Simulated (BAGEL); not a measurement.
# UHF/cc-pVDZ (density fitting with qzvpp-jkfit) run of BSiH2Cl2 (SMILES [SiH2]B(Cl)Cl)

What is the vertical ionisation energy of BSiH2Cl2 at UHF/cc-pVDZ (density fitting with qzvpp-jkfit)? 

The results are computed with BAGEL 1.2.2.

**1. The structure to begin with**

BSiH2Cl2: 6 atoms, total charge 0, spin state doublet. SMILES: `[SiH2]B(Cl)Cl`. Geometry: relaxed at GFN2-xTB.

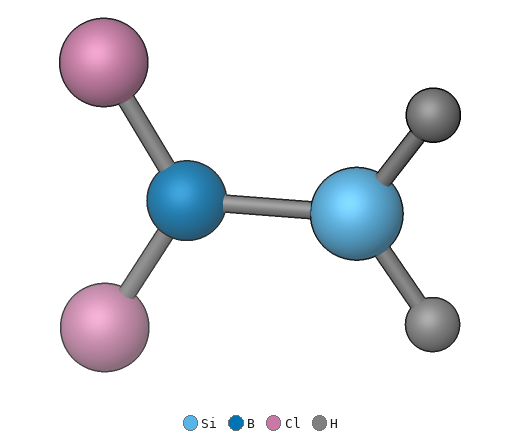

The structure, seen from a chosen angle (silicon blue, boron blue, chlorine pink, hydrogen grey).

**2. The energy at UHF/cc-pVDZ (density fitting with qzvpp-jkfit)**

The input, hf.json:

```json
{ "bagel" : [

{
  "title" : "molecule",
  "basis" : "cc-pvdz.json",
  "df_basis" : "qzvpp-jkfit",
  "angstrom" : true,
  "geometry" : [
    { "atom" : "Si", "xyz" : [      -0.277600,       0.899120,      -0.240490 ] },
    { "atom" : "B", "xyz" : [       0.260960,      -0.855210,       0.234790 ] },
    { "atom" : "Cl", "xyz" : [       0.075530,      -1.470010,       1.870910 ] },
    { "atom" : "Cl", "xyz" : [       0.980940,      -1.942080,      -0.950460 ] },
    { "atom" : "H", "xyz" : [      -0.162710,       1.486720,      -1.572240 ] },
    { "atom" : "H", "xyz" : [      -0.877120,       1.881470,       0.657500 ] }
  ]
},

{
  "title" : "uhf",
  "nopen" : 1
},

{
  "title" : "print",
  "file" : "orbitals.molden",
  "orbitals" : true
}

]}
```

The basis set cc-pVDZ is read from a file made from the Basis Set Exchange's data (not shown).

On the command line:

```bash
BAGEL_NUM_THREADS=1 BAGEL hf.json > hf.out
```

Standard output:

```text
* using 1 threads per process

  ===============================================================
  ===============================================================

  *** Geometry ***

  { "atom" : "Si", "xyz" : [     -0.524588,      1.699091,     -0.454460 ] },
  { "atom" : "B", "xyz" : [      0.493143,     -1.616113,      0.443689 ] },
  { "atom" : "Cl", "xyz" : [      0.142731,     -2.777916,      3.535508 ] },
  { "atom" : "Cl", "xyz" : [      1.853708,     -3.669999,     -1.796109 ] },
  { "atom" : "H", "xyz" : [     -0.307477,      2.809494,     -2.971103 ] },
  { "atom" : "H", "xyz" : [     -1.657517,      3.555463,      1.242495 ] },

  Number of auxiliary basis functions:      495

  Since a DF basis is specified, we compute 2- and 3-index integrals:
    o Being stored without compression. Storage requirement is 0.024 GB

  Number of basis functions:       78
  Number of electrons      :       55

    * METHOD: MOLECULE                             0.23

  *** Open-shell HF ***

  === Nuclear Repulsion ===
   221.5756992508

      * DIIS with orbital gradients will be used.

  === UHF iteration (cc-pvdz.json) ===
      0      -1233.75952745          0.01282039           0.14
      1      -1233.81814421          0.00465836           0.13
      2      -1233.82401200          0.00147530           0.13
      3      -1233.82485583          0.00073519           0.13
      4      -1233.82505853          0.00018845           0.13
      5      -1233.82509695          0.00009640           0.13
      6      -1233.82512587          0.00004372           0.13
      7      -1233.82513042          0.00002064           0.13
      8      -1233.82513122          0.00000605           0.13
      9      -1233.82513127          0.00000157           0.13
     10      -1233.82513128          0.00000049           0.13
     11      -1233.82513128          0.00000015           0.13
     12      -1233.82513128          0.00000007           0.13
     13      -1233.82513128          0.00000003           0.13
     14      -1233.82513128          0.00000001           0.13
     15      -1233.82513128          0.00000001           0.13
    * SCF iteration converged.

    * S^2 (UHF) is 0.7621

    * Permanent dipole moment:
           (    0.201659,    -0.637363,     0.160632) a.u.

    * METHOD: UHF                                  2.28

    * METHOD: PRINT                                0.02

  ===============================================================
```

Run time: 2.6 s. Hardware: 1 thread of Arm Neoverse V1, shared host; peak memory 0.12 GiB.

**3. The singlet cation**

Edit hf.json of step 2 so:

```diff
@@ -18,4 +18,4 @@
 {
-  "title" : "uhf",
-  "nopen" : 1
+  "title" : "hf",
+  "charge" : 1
 },
```

The basis set cc-pVDZ is read from a file made from the Basis Set Exchange's data (not shown).

On the command line:

```bash
BAGEL_NUM_THREADS=1 BAGEL hf.json > hf.out
```

Standard output:

```text
* using 1 threads per process

  ===============================================================
  ===============================================================

  *** Geometry ***

  { "atom" : "Si", "xyz" : [     -0.524588,      1.699091,     -0.454460 ] },
  { "atom" : "B", "xyz" : [      0.493143,     -1.616113,      0.443689 ] },
  { "atom" : "Cl", "xyz" : [      0.142731,     -2.777916,      3.535508 ] },
  { "atom" : "Cl", "xyz" : [      1.853708,     -3.669999,     -1.796109 ] },
  { "atom" : "H", "xyz" : [     -0.307477,      2.809494,     -2.971103 ] },
  { "atom" : "H", "xyz" : [     -1.657517,      3.555463,      1.242495 ] },

  Number of auxiliary basis functions:      495

  Since a DF basis is specified, we compute 2- and 3-index integrals:
    o Being stored without compression. Storage requirement is 0.024 GB

  Number of basis functions:       78
  Number of electrons      :       55

    * METHOD: MOLECULE                             0.23

  *** RHF ***

  === Nuclear Repulsion ===
   221.5756992508

      * DIIS with orbital gradients will be used.

  === RHF iteration (cc-pvdz.json) ===
      0      -1233.45287385          0.00857148           0.07
      1      -1233.52321555          0.00427298           0.06
      2      -1233.53490953          0.00123488           0.06
      3      -1233.53633465          0.00022108           0.06
      4      -1233.53638174          0.00006249           0.06
      5      -1233.53638688          0.00001980           0.06
      6      -1233.53638751          0.00000496           0.07
      7      -1233.53638755          0.00000164           0.06
      8      -1233.53638755          0.00000049           0.07
      9      -1233.53638755          0.00000011           0.06
     10      -1233.53638755          0.00000005           0.07
     11      -1233.53638755          0.00000001           0.06
     12      -1233.53638755          0.00000000           0.06
    * SCF iteration converged.

    * Permanent dipole moment:
           (    0.845836,    -2.726197,     0.722964) a.u.

    * METHOD: HF                                   0.99

    * METHOD: PRINT                                0.02

  ===============================================================
```

It took 1.4 s on 1 thread of Arm Neoverse V1, shared host; peak memory 0.12 GiB.

**4. Outcome**

Level: UHF/cc-pVDZ (density fitting with qzvpp-jkfit).

| quantity | value |
| --- | --- |
| doublet BSiH2Cl2: total energy | -1233.82513 Eh |
| doublet BSiH2Cl2: dipole moment | 1.75 D |
| doublet BSiH2Cl2: ⟨S²⟩ | 0.762 |
| singlet cation: total energy | -1233.53639 Eh |
| singlet cation: HOMO energy | -17.19 eV |
| singlet cation: LUMO energy | -7.12 eV |
| singlet cation: HOMO–LUMO gap | 10.07 eV |
| vertical ionisation energy (to the singlet cation) | 7.857 eV |

The vertical ionisation energy comes to 7.86 eV (758 kJ/mol). Only the singlet of the ionised species was computed; a triplet could lie lower.
